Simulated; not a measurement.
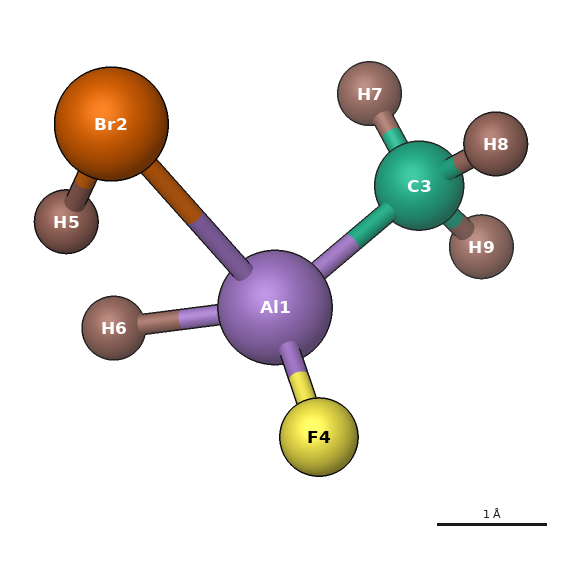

The view is orthographic, and the bar gives the scale. The computed structure is the end point of a PBE0-D4/def2-TZVP saddle-point search.

Give an XYZ file in the frame of the picture: x to the right, y up, z towards the viewer, origin at the mean of the atomic positions.

```xyz
9
CH5AlBrF
Al  -0.18  -0.70   0.16
Br  -1.69   1.00   1.71
C    1.15   0.43  -0.68
F    0.22  -1.89   1.23
H   -2.11   0.10   0.59
H   -1.67  -0.89  -0.47
H    0.69   1.28  -1.19
H    1.86   0.81   0.06
H    1.73  -0.14  -1.42
```

Run time: a run of the calculation behind this (9 atoms in its input) took 8.5 s of wall time on 4 threads of AMD EPYC 9R45. The host was shared, and the program was a development build.
